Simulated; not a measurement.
Molecular dynamics of BNH₅OF₃ (part 1 of 5)

- system: BNH₅OF₃
- method: RKS PBE0/def2-SVP

It belongs to a series of runs on one base structure; here: dynamics from the highest image of the converged band. Figures and captions count atoms from 1; the log counts them from 0 in places.

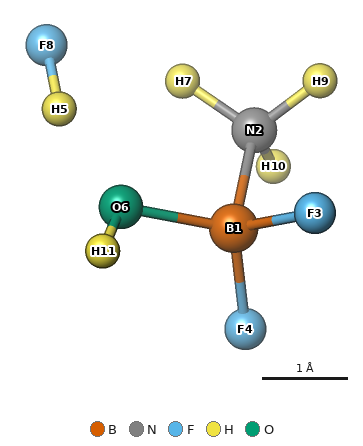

The input geometry (ball-and-stick view, seen at a tilt; atoms are numbered from 1 in the order of the input).

### Input
```yaml
crystal:
  periodic: [false, false, false]
  atoms:
    - { symbol: B, position_ang: [-0.204334, -0.885701, 0.185148] }
    - { symbol: "N", position_ang: [-0.900914, 0.419066, -0.515448] }
    - { symbol: F, position_ang: [-0.116698, -1.852314, -0.792416] }
    - { symbol: F, position_ang: [-1.041057, -1.25664, 1.213242] }
    - { symbol: H, position_ang: [1.401233, 1.046891, 0.338665] }
    - { symbol: O, position_ang: [1.083534, -0.398471, 0.625174] }
    - { symbol: H, position_ang: [-0.270374, 1.239936, -0.441324] }
    - { symbol: F, position_ang: [1.256373, 1.952469, 0.01891] }
    - { symbol: H, position_ang: [-1.08003, 0.219176, -1.499778] }
    - { symbol: H, position_ang: [-1.788444, 0.622358, -0.055412] }
    - { symbol: H, position_ang: [1.660712, -1.106769, 0.923244] }
basis:
  gaussian: { orbitals: def2-SVP }
hamiltonian:
  xc: pbe0
md:
  timestep: 0.5
  n_steps: 200
  ensemble: nve
  temperature: 100.0
  initial_velocities: maxwell_boltzmann
  seed: 11225
```

Run as:
```bash
dft run input.yaml --threads 2 --pin off --max-ram 3072MiB --backend cpu --events-out ev --progress --plain --runs-dir out
```

### What the program printed
```
Engine: dft, x86_64-unknown-linux-gnu
Functional definition: PBE0
  parameter a = 0.25
  parameter kappa = 0.804
  parameter beta = 0.06672455060314922
  exchange = (1 - a)*pbe_x(kappa = kappa, mu = beta*pi^2/3) + a*exact_x
  correlation = pbe_c(beta = beta)
1157 factors; integrals over basis functions are off by at most 4.6e-4 eV
mean field evaluation 1: about -12422.4117 eV, gradient 6.6e1 eV
mean field evaluation 2: about -12419.8243 eV, gradient 7.7e1 eV
mean field evaluation 4: about -12429.3548 eV, gradient 2.0e0 eV
mean field evaluation 8: about -12429.4327 eV, gradient 8.1e-2 eV
mean field evaluation 16: about -12429.4327 eV, gradient 1.1e-5 eV
mean field -12429.43267638 eV, -456.7732258850 hartree, gradient 1.1e-5 eV, S^2 0.000000; 0 other end points of the search recorded, 0 dependent functions left out
the calculation of the forces begins
reference -12429.43269795 eV, -456.7732266776 hartree; 26, 26 occupied and 83, 83 virtual orbitals, 1157 factors
md step     0: t =     0.00 fs  T =   100.0 K  F+E_penalty+E_count = -12429.43267638 eV  E_kin = 0.116334 eV  conserved = -12429.31634238 eV  (26 SCF iters)
these checks for a lower state are left out or cut short: starts, cluster_reference, orbital_swaps, neighbouring_geometries, increment
1157 factors; integrals over basis functions are off by at most 4.5e-4 eV
mean field -12429.42862113 eV, -456.7730768572 hartree, gradient 1.1e-5 eV, S^2 0.000000; 0 other end points of the search recorded, 0 dependent functions left out
the calculation of the forces begins
reference -12429.42864272 eV, -456.7730776505 hartree; 26, 26 occupied and 83, 83 virtual orbitals, 1157 factors
md step     1: t =     0.50 fs  T =    96.6 K  F+E_penalty+E_count = -12429.42862113 eV  E_kin = 0.112361 eV  conserved = -12429.31625972 eV  (31 SCF iters)
[... from here on the SCF iterations and repeated set-up lines of each step are left out, up to the last step ...]
md step     2: t =     1.00 fs  T =    87.5 K  F+E_penalty+E_count = -12429.41780895 eV  E_kin = 0.101787 eV  conserved = -12429.31602169 eV  (31 SCF iters)
md step     3: t =     1.50 fs  T =    75.9 K  F+E_penalty+E_count = -12429.40399307 eV  E_kin = 0.088274 eV  conserved = -12429.31571872 eV  (31 SCF iters)
md step     4: t =     2.00 fs  T =    65.7 K  F+E_penalty+E_count = -12429.39191571 eV  E_kin = 0.076442 eV  conserved = -12429.31547360 eV  (31 SCF iters)
md step     5: t =     2.50 fs  T =    60.2 K  F+E_penalty+E_count = -12429.38539512 eV  E_kin = 0.070004 eV  conserved = -12429.31539081 eV  (23 SCF iters)
md step     6: t =     3.00 fs  T =    60.4 K  F+E_penalty+E_count = -12429.38571904 eV  E_kin = 0.070215 eV  conserved = -12429.31550430 eV  (23 SCF iters)
md step     7: t =     3.50 fs  T =    64.8 K  F+E_penalty+E_count = -12429.39113138 eV  E_kin = 0.075374 eV  conserved = -12429.31575767 eV  (31 SCF iters)
md step     8: t =     4.00 fs  T =    70.2 K  F+E_penalty+E_count = -12429.39769797 eV  E_kin = 0.081664 eV  conserved = -12429.31603411 eV  (31 SCF iters)
md step     9: t =     4.50 fs  T =    73.0 K  F+E_penalty+E_count = -12429.40110685 eV  E_kin = 0.084893 eV  conserved = -12429.31621367 eV  (31 SCF iters)
md step    10: t =     5.00 fs  T =    70.8 K  F+E_penalty+E_count = -12429.39854009 eV  E_kin = 0.082318 eV  conserved = -12429.31622195 eV  (31 SCF iters)
md step    11: t =     5.50 fs  T =    63.4 K  F+E_penalty+E_count = -12429.38984747 eV  E_kin = 0.073792 eV  conserved = -12429.31605521 eV  (31 SCF iters)
md step    12: t =     6.00 fs  T =    53.1 K  F+E_penalty+E_count = -12429.37760894 eV  E_kin = 0.061827 eV  conserved = -12429.31578181 eV  (31 SCF iters)
md step    13: t =     6.50 fs  T =    43.4 K  F+E_penalty+E_count = -12429.36606164 eV  E_kin = 0.050543 eV  conserved = -12429.31551885 eV  (31 SCF iters)
md step    14: t =     7.00 fs  T =    37.7 K  F+E_penalty+E_count = -12429.35927914 eV  E_kin = 0.043897 eV  conserved = -12429.31538174 eV  (23 SCF iters)
md step    15: t =     7.50 fs  T =    37.8 K  F+E_penalty+E_count = -12429.35939112 eV  E_kin = 0.043965 eV  conserved = -12429.31542601 eV  (22 SCF iters)
md step    16: t =     8.00 fs  T =    43.1 K  F+E_penalty+E_count = -12429.36572448 eV  E_kin = 0.050105 eV  conserved = -12429.31561965 eV  (23 SCF iters)
md step    17: t =     8.50 fs  T =    51.1 K  F+E_penalty+E_count = -12429.37527843 eV  E_kin = 0.059411 eV  conserved = -12429.31586747 eV  (23 SCF iters)
md step    18: t =     9.00 fs  T =    58.5 K  F+E_penalty+E_count = -12429.38417047 eV  E_kin = 0.068102 eV  conserved = -12429.31606888 eV  (27 SCF iters)
md step    19: t =     9.50 fs  T =    62.8 K  F+E_penalty+E_count = -12429.38920735 eV  E_kin = 0.073046 eV  conserved = -12429.31616179 eV  (31 SCF iters)
md step    20: t =    10.00 fs  T =    62.5 K  F+E_penalty+E_count = -12429.38888545 eV  E_kin = 0.072750 eV  conserved = -12429.31613510 eV  (31 SCF iters)
md step    21: t =    10.50 fs  T =    58.1 K  F+E_penalty+E_count = -12429.38360901 eV  E_kin = 0.067595 eV  conserved = -12429.31601381 eV  (31 SCF iters)
md step    22: t =    11.00 fs  T =    51.1 K  F+E_penalty+E_count = -12429.37531221 eV  E_kin = 0.059471 eV  conserved = -12429.31584153 eV  (31 SCF iters)
md step    23: t =    11.50 fs  T =    43.9 K  F+E_penalty+E_count = -12429.36675126 eV  E_kin = 0.051080 eV  conserved = -12429.31567131 eV  (31 SCF iters)
md step    24: t =    12.00 fs  T =    38.7 K  F+E_penalty+E_count = -12429.36063037 eV  E_kin = 0.045069 eV  conserved = -12429.31556134 eV  (31 SCF iters)
md step    25: t =    12.50 fs  T =    37.1 K  F+E_penalty+E_count = -12429.35867201 eV  E_kin = 0.043112 eV  conserved = -12429.31556044 eV  (23 SCF iters)
md step    26: t =    13.00 fs  T =    38.8 K  F+E_penalty+E_count = -12429.36087455 eV  E_kin = 0.045194 eV  conserved = -12429.31568090 eV  (23 SCF iters)
md step    27: t =    13.50 fs  T =    42.5 K  F+E_penalty+E_count = -12429.36536129 eV  E_kin = 0.049484 eV  conserved = -12429.31587710 eV  (31 SCF iters)
md step    28: t =    14.00 fs  T =    45.6 K  F+E_penalty+E_count = -12429.36911082 eV  E_kin = 0.053054 eV  conserved = -12429.31605647 eV  (31 SCF iters)
md step    29: t =    14.50 fs  T =    45.8 K  F+E_penalty+E_count = -12429.36937685 eV  E_kin = 0.053250 eV  conserved = -12429.31612643 eV  (31 SCF iters)
md step    30: t =    15.00 fs  T =    42.2 K  F+E_penalty+E_count = -12429.36508765 eV  E_kin = 0.049039 eV  conserved = -12429.31604886 eV  (31 SCF iters)
md step    31: t =    15.50 fs  T =    35.7 K  F+E_penalty+E_count = -12429.35741402 eV  E_kin = 0.041549 eV  conserved = -12429.31586515 eV  (31 SCF iters)
md step    32: t =    16.00 fs  T =    28.8 K  F+E_penalty+E_count = -12429.34913763 eV  E_kin = 0.033464 eV  conserved = -12429.31567314 eV  (31 SCF iters)
md step    33: t =    16.50 fs  T =    23.7 K  F+E_penalty+E_count = -12429.34317150 eV  E_kin = 0.027603 eV  conserved = -12429.31556824 eV  (31 SCF iters)
md step    34: t =    17.00 fs  T =    21.9 K  F+E_penalty+E_count = -12429.34111574 eV  E_kin = 0.025528 eV  conserved = -12429.31558746 eV  (31 SCF iters)
md step    35: t =    17.50 fs  T =    23.2 K  F+E_penalty+E_count = -12429.34268330 eV  E_kin = 0.026988 eV  conserved = -12429.31569544 eV  (23 SCF iters)
md step    36: t =    18.00 fs  T =    26.1 K  F+E_penalty+E_count = -12429.34621281 eV  E_kin = 0.030395 eV  conserved = -12429.31581814 eV  (23 SCF iters)
md step    37: t =    18.50 fs  T =    29.1 K  F+E_penalty+E_count = -12429.34978090 eV  E_kin = 0.033888 eV  conserved = -12429.31589307 eV  (27 SCF iters)
md step    38: t =    19.00 fs  T =    31.2 K  F+E_penalty+E_count = -12429.35216655 eV  E_kin = 0.036267 eV  conserved = -12429.31589999 eV  (31 SCF iters)
md step    39: t =    19.50 fs  T =    32.1 K  F+E_penalty+E_count = -12429.35319136 eV  E_kin = 0.037332 eV  conserved = -12429.31585955 eV  (31 SCF iters)
md step    40: t =    20.00 fs  T =    32.3 K  F+E_penalty+E_count = -12429.35343394 eV  E_kin = 0.037623 eV  conserved = -12429.31581051 eV  (31 SCF iters)
md step    41: t =    20.50 fs  T =    32.6 K  F+E_penalty+E_count = -12429.35365083 eV  E_kin = 0.037867 eV  conserved = -12429.31578382 eV  (31 SCF iters)
md step    42: t =    21.00 fs  T =    33.1 K  F+E_penalty+E_count = -12429.35429763 eV  E_kin = 0.038510 eV  conserved = -12429.31578761 eV  (31 SCF iters)
md step    43: t =    21.50 fs  T =    34.0 K  F+E_penalty+E_count = -12429.35538467 eV  E_kin = 0.039576 eV  conserved = -12429.31580882 eV  (31 SCF iters)
md step    44: t =    22.00 fs  T =    35.1 K  F+E_penalty+E_count = -12429.35665199 eV  E_kin = 0.040824 eV  conserved = -12429.31582769 eV  (31 SCF iters)
md step    45: t =    22.50 fs  T =    36.1 K  F+E_penalty+E_count = -12429.35785516 eV  E_kin = 0.042022 eV  conserved = -12429.31583338 eV  (31 SCF iters)
md step    46: t =    23.00 fs  T =    37.1 K  F+E_penalty+E_count = -12429.35893343 eV  E_kin = 0.043105 eV  conserved = -12429.31582867 eV  (31 SCF iters)
md step    47: t =    23.50 fs  T =    38.0 K  F+E_penalty+E_count = -12429.35998637 eV  E_kin = 0.044165 eV  conserved = -12429.31582089 eV  (31 SCF iters)
md step    48: t =    24.00 fs  T =    39.0 K  F+E_penalty+E_count = -12429.36117822 eV  E_kin = 0.045367 eV  conserved = -12429.31581109 eV  (31 SCF iters)
md step    49: t =    24.50 fs  T =    40.3 K  F+E_penalty+E_count = -12429.36271331 eV  E_kin = 0.046917 eV  conserved = -12429.31579629 eV  (31 SCF iters)
md step    50: t =    25.00 fs  T =    42.2 K  F+E_penalty+E_count = -12429.36485006 eV  E_kin = 0.049068 eV  conserved = -12429.31578246 eV  (31 SCF iters)
md step    51: t =    25.50 fs  T =    44.7 K  F+E_penalty+E_count = -12429.36778738 eV  E_kin = 0.052000 eV  conserved = -12429.31578728 eV  (31 SCF iters)
md step    52: t =    26.00 fs  T =    47.8 K  F+E_penalty+E_count = -12429.37140199 eV  E_kin = 0.055578 eV  conserved = -12429.31582373 eV  (31 SCF iters)
md step    53: t =    26.50 fs  T =    50.9 K  F+E_penalty+E_count = -12429.37508081 eV  E_kin = 0.059201 eV  conserved = -12429.31588006 eV  (31 SCF iters)
md step    54: t =    27.00 fs  T =    53.3 K  F+E_penalty+E_count = -12429.37791517 eV  E_kin = 0.061992 eV  conserved = -12429.31592312 eV  (31 SCF iters)
md step    55: t =    27.50 fs  T =    54.4 K  F+E_penalty+E_count = -12429.37920705 eV  E_kin = 0.063285 eV  conserved = -12429.31592173 eV  (26 SCF iters)
md step    56: t =    28.00 fs  T =    54.2 K  F+E_penalty+E_count = -12429.37894250 eV  E_kin = 0.063073 eV  conserved = -12429.31586913 eV  (31 SCF iters)
md step    57: t =    28.50 fs  T =    53.4 K  F+E_penalty+E_count = -12429.37789560 eV  E_kin = 0.062108 eV  conserved = -12429.31578784 eV  (31 SCF iters)
md step    58: t =    29.00 fs  T =    52.9 K  F+E_penalty+E_count = -12429.37728603 eV  E_kin = 0.061569 eV  conserved = -12429.31571668 eV  (31 SCF iters)
md step    59: t =    29.50 fs  T =    53.7 K  F+E_penalty+E_count = -12429.37818421 eV  E_kin = 0.062494 eV  conserved = -12429.31569018 eV  (31 SCF iters)
md step    60: t =    30.00 fs  T =    56.1 K  F+E_penalty+E_count = -12429.38097555 eV  E_kin = 0.065252 eV  conserved = -12429.31572319 eV  (31 SCF iters)
md step    61: t =    30.50 fs  T =    59.6 K  F+E_penalty+E_count = -12429.38513126 eV  E_kin = 0.069326 eV  conserved = -12429.31580529 eV  (31 SCF iters)
md step    62: t =    31.00 fs  T =    63.1 K  F+E_penalty+E_count = -12429.38937098 eV  E_kin = 0.073465 eV  conserved = -12429.31590639 eV  (31 SCF iters)
md step    63: t =    31.50 fs  T =    65.5 K  F+E_penalty+E_count = -12429.39213886 eV  E_kin = 0.076152 eV  conserved = -12429.31598703 eV  (31 SCF iters)
md step    64: t =    32.00 fs  T =    65.5 K  F+E_penalty+E_count = -12429.39222717 eV  E_kin = 0.076217 eV  conserved = -12429.31601049 eV  (31 SCF iters)
md step    65: t =    32.50 fs  T =    63.1 K  F+E_penalty+E_count = -12429.38934647 eV  E_kin = 0.073390 eV  conserved = -12429.31595660 eV  (31 SCF iters)
md step    66: t =    33.00 fs  T =    59.0 K  F+E_penalty+E_count = -12429.38441885 eV  E_kin = 0.068583 eV  conserved = -12429.31583611 eV  (31 SCF iters)
md step    67: t =    33.50 fs  T =    54.7 K  F+E_penalty+E_count = -12429.37938195 eV  E_kin = 0.063686 eV  conserved = -12429.31569628 eV  (31 SCF iters)
md step    68: t =    34.00 fs  T =    52.3 K  F+E_penalty+E_count = -12429.37643860 eV  E_kin = 0.060833 eV  conserved = -12429.31560593 eV  (23 SCF iters)
md step    69: t =    34.50 fs  T =    52.8 K  F+E_penalty+E_count = -12429.37700118 eV  E_kin = 0.061383 eV  conserved = -12429.31561851 eV  (23 SCF iters)
md step    70: t =    35.00 fs  T =    56.0 K  F+E_penalty+E_count = -12429.38089143 eV  E_kin = 0.065157 eV  conserved = -12429.31573402 eV  (31 SCF iters)
md step    71: t =    35.50 fs  T =    60.6 K  F+E_penalty+E_count = -12429.38635027 eV  E_kin = 0.070458 eV  conserved = -12429.31589242 eV  (31 SCF iters)
md step    72: t =    36.00 fs  T =    64.4 K  F+E_penalty+E_count = -12429.39095159 eV  E_kin = 0.074944 eV  conserved = -12429.31600787 eV  (31 SCF iters)
md step    73: t =    36.50 fs  T =    66.1 K  F+E_penalty+E_count = -12429.39290003 eV  E_kin = 0.076877 eV  conserved = -12429.31602254 eV  (27 SCF iters)
md step    74: t =    37.00 fs  T =    65.3 K  F+E_penalty+E_count = -12429.39191812 eV  E_kin = 0.075979 eV  conserved = -12429.31593875 eV  (31 SCF iters)
md step    75: t =    37.50 fs  T =    63.1 K  F+E_penalty+E_count = -12429.38923281 eV  E_kin = 0.073422 eV  conserved = -12429.31581046 eV  (31 SCF iters)
md step    76: t =    38.00 fs  T =    61.1 K  F+E_penalty+E_count = -12429.38677517 eV  E_kin = 0.071070 eV  conserved = -12429.31570566 eV  (31 SCF iters)
md step    77: t =    38.50 fs  T =    60.6 K  F+E_penalty+E_count = -12429.38614339 eV  E_kin = 0.070474 eV  conserved = -12429.31566955 eV  (31 SCF iters)
md step    78: t =    39.00 fs  T =    62.0 K  F+E_penalty+E_count = -12429.38789158 eV  E_kin = 0.072183 eV  conserved = -12429.31570847 eV  (31 SCF iters)
md step    79: t =    39.50 fs  T =    65.0 K  F+E_penalty+E_count = -12429.39140577 eV  E_kin = 0.075609 eV  conserved = -12429.31579722 eV  (31 SCF iters)
md step    80: t =    40.00 fs  T =    68.2 K  F+E_penalty+E_count = -12429.39527643 eV  E_kin = 0.079378 eV  conserved = -12429.31589797 eV  (31 SCF iters)
md step    81: t =    40.50 fs  T =    70.4 K  F+E_penalty+E_count = -12429.39788914 eV  E_kin = 0.081912 eV  conserved = -12429.31597694 eV  (31 SCF iters)
md step    82: t =    41.00 fs  T =    70.5 K  F+E_penalty+E_count = -12429.39797370 eV  E_kin = 0.081962 eV  conserved = -12429.31601152 eV  (31 SCF iters)
md step    83: t =    41.50 fs  T =    67.9 K  F+E_penalty+E_count = -12429.39498376 eV  E_kin = 0.078993 eV  conserved = -12429.31599040 eV  (31 SCF iters)
md step    84: t =    42.00 fs  T =    63.1 K  F+E_penalty+E_count = -12429.38928393 eV  E_kin = 0.073370 eV  conserved = -12429.31591427 eV  (31 SCF iters)
md step    85: t =    42.50 fs  T =    57.0 K  F+E_penalty+E_count = -12429.38212311 eV  E_kin = 0.066322 eV  conserved = -12429.31580096 eV  (31 SCF iters)
md step    86: t =    43.00 fs  T =    51.3 K  F+E_penalty+E_count = -12429.37532310 eV  E_kin = 0.059633 eV  conserved = -12429.31568997 eV  (31 SCF iters)
md step    87: t =    43.50 fs  T =    47.3 K  F+E_penalty+E_count = -12429.37063868 eV  E_kin = 0.055004 eV  conserved = -12429.31563423 eV  (31 SCF iters)
md step    88: t =    44.00 fs  T =    45.8 K  F+E_penalty+E_count = -12429.36893948 eV  E_kin = 0.053266 eV  conserved = -12429.31567365 eV  (31 SCF iters)
md step    89: t =    44.50 fs  T =    46.3 K  F+E_penalty+E_count = -12429.36962549 eV  E_kin = 0.053824 eV  conserved = -12429.31580188 eV  (31 SCF iters)
md step    90: t =    45.00 fs  T =    47.1 K  F+E_penalty+E_count = -12429.37075699 eV  E_kin = 0.054802 eV  conserved = -12429.31595539 eV  (31 SCF iters)
md step    91: t =    45.50 fs  T =    46.4 K  F+E_penalty+E_count = -12429.37003960 eV  E_kin = 0.053998 eV  conserved = -12429.31604179 eV  (26 SCF iters)
md step    92: t =    46.00 fs  T =    43.2 K  F+E_penalty+E_count = -12429.36621038 eV  E_kin = 0.050211 eV  conserved = -12429.31599926 eV  (31 SCF iters)
md step    93: t =    46.50 fs  T =    37.9 K  F+E_penalty+E_count = -12429.35995560 eV  E_kin = 0.044114 eV  conserved = -12429.31584151 eV  (31 SCF iters)
md step    94: t =    47.00 fs  T =    32.7 K  F+E_penalty+E_count = -12429.35368999 eV  E_kin = 0.038035 eV  conserved = -12429.31565481 eV  (31 SCF iters)
md step    95: t =    47.50 fs  T =    29.8 K  F+E_penalty+E_count = -12429.35025267 eV  E_kin = 0.034709 eV  conserved = -12429.31554397 eV  (31 SCF iters)
md step    96: t =    48.00 fs  T =    30.7 K  F+E_penalty+E_count = -12429.35132378 eV  E_kin = 0.035758 eV  conserved = -12429.31556619 eV  (31 SCF iters)
md step    97: t =    48.50 fs  T =    35.1 K  F+E_penalty+E_count = -12429.35654218 eV  E_kin = 0.040839 eV  conserved = -12429.31570275 eV  (31 SCF iters)
md step    98: t =    49.00 fs  T =    41.2 K  F+E_penalty+E_count = -12429.36377124 eV  E_kin = 0.047891 eV  conserved = -12429.31587992 eV  (31 SCF iters)
md step    99: t =    49.50 fs  T =    46.6 K  F+E_penalty+E_count = -12429.37020627 eV  E_kin = 0.054188 eV  conserved = -12429.31601840 eV  (31 SCF iters)
md step   100: t =    50.00 fs  T =    49.5 K  F+E_penalty+E_count = -12429.37360563 eV  E_kin = 0.057536 eV  conserved = -12429.31606999 eV  (31 SCF iters)
md step   101: t =    50.50 fs  T =    49.0 K  F+E_penalty+E_count = -12429.37307401 eV  E_kin = 0.057047 eV  conserved = -12429.31602704 eV  (31 SCF iters)
md step   102: t =    51.00 fs  T =    45.8 K  F+E_penalty+E_count = -12429.36922007 eV  E_kin = 0.053307 eV  conserved = -12429.31591304 eV  (31 SCF iters)
md step   103: t =    51.50 fs  T =    41.3 K  F+E_penalty+E_count = -12429.36380469 eV  E_kin = 0.048035 eV  conserved = -12429.31576959 eV  (31 SCF iters)
md step   104: t =    52.00 fs  T =    37.3 K  F+E_penalty+E_count = -12429.35907633 eV  E_kin = 0.043430 eV  conserved = -12429.31564676 eV  (31 SCF iters)
md step   105: t =    52.50 fs  T =    35.6 K  F+E_penalty+E_count = -12429.35696609 eV  E_kin = 0.041374 eV  conserved = -12429.31559184 eV  (23 SCF iters)
md step   106: t =    53.00 fs  T =    36.7 K  F+E_penalty+E_count = -12429.35833536 eV  E_kin = 0.042701 eV  conserved = -12429.31563391 eV  (23 SCF iters)
md step   107: t =    53.50 fs  T =    40.2 K  F+E_penalty+E_count = -12429.36252923 eV  E_kin = 0.046762 eV  conserved = -12429.31576683 eV  (31 SCF iters)
md step   108: t =    54.00 fs  T =    44.3 K  F+E_penalty+E_count = -12429.36748737 eV  E_kin = 0.051543 eV  conserved = -12429.31594403 eV  (31 SCF iters)
md step   109: t =    54.50 fs  T =    46.8 K  F+E_penalty+E_count = -12429.37048707 eV  E_kin = 0.054396 eV  conserved = -12429.31609110 eV  (26 SCF iters)
md step   110: t =    55.00 fs  T =    45.7 K  F+E_penalty+E_count = -12429.36930662 eV  E_kin = 0.053171 eV  conserved = -12429.31613547 eV  (31 SCF iters)
md step   111: t =    55.50 fs  T =    40.7 K  F+E_penalty+E_count = -12429.36334371 eV  E_kin = 0.047303 eV  conserved = -12429.31604070 eV  (31 SCF iters)
md step   112: t =    56.00 fs  T =    32.9 K  F+E_penalty+E_count = -12429.35415549 eV  E_kin = 0.038324 eV  conserved = -12429.31583150 eV  (31 SCF iters)
md step   113: t =    56.50 fs  T =    25.3 K  F+E_penalty+E_count = -12429.34504869 eV  E_kin = 0.029456 eV  conserved = -12429.31559226 eV  (23 SCF iters)
```

Run time: the PBE0/def2-SVP dynamics run behind this (11 atoms in its input) took 5.7 min on 2 threads of Intel Xeon 6975P-C (Granite Rapids), with a peak memory of 0.26 GiB. The host was shared, so the time is rough. The program was a development build.
